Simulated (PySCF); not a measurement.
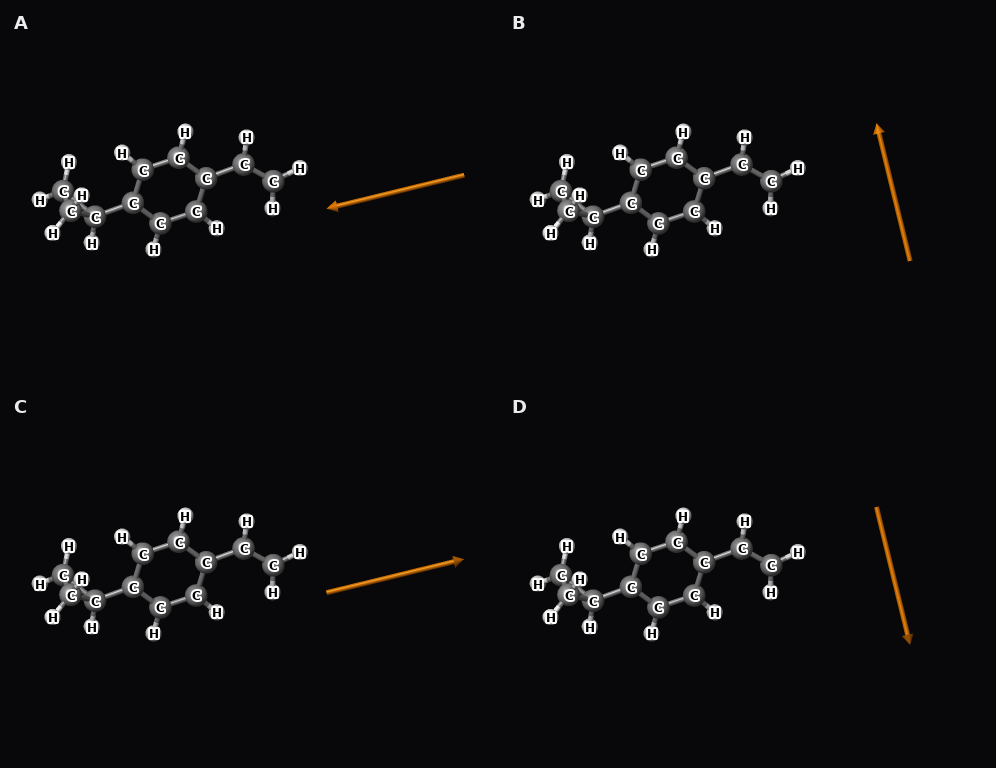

The same molecule four times, each with an arrow. Computed geometry: PBE0-D3(BJ)/def2-SVP optimisation. No frequency run is at hand to confirm it as a minimum. Level of theory: PBE0/pcSseg-1 in dimethylsulfoxide (IEF-PCM) (PySCF 2.14.0).

Which arrow points along the dipole moment, from the negative to the positive end?

A. The dipole moment is 1.19 D.

Run time: the PBE0/pcSseg-1 NMR shielding run behind this (23 atoms in its input) took 2.6 min on one thread (processor not recorded).
